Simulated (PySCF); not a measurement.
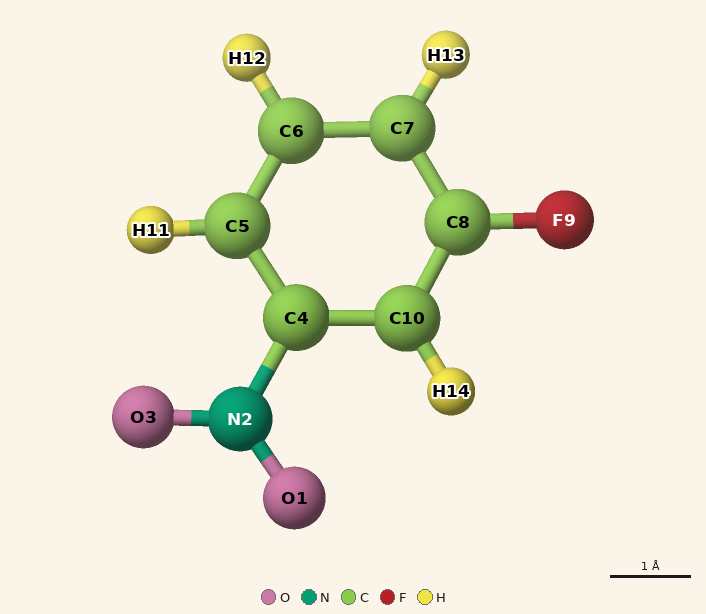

The atoms are numbered. The geometry was computed by an optimisation with PBE0-D3(BJ)/def2-TZVP. No frequency run is at hand to confirm it as a minimum.

Estimate the angles O1–N2–O3, O1–N2–C4, N2–C4–C5, N2–C4–C10, O3–N2–C4, C4–C10–C8, C5–C6–C7, C6–C7–C8, C7–C8–F9, C7–C8–C10, C8–C7–H13, F9–C8–C10.

```csv
angle,degrees
O1–N2–O3,125.2
O1–N2–C4,117.4
N2–C4–C5,119.0
N2–C4–C10,118.2
O3–N2–C4,117.4
C4–C10–C8,117.1
C5–C6–C7,120.7
C6–C7–C8,118.9
C7–C8–F9,119.0
C7–C8–C10,122.2
C8–C7–H13,119.4
F9–C8–C10,118.8
```

Run time: the PBE0-D3(BJ)/def2-TZVP geometry optimisation behind this (14 atoms in its input) took 12 min of wall time on 2 threads of Intel Xeon at 2.7 GHz, with a peak memory of 2.5 GiB. The host was shared with other jobs.
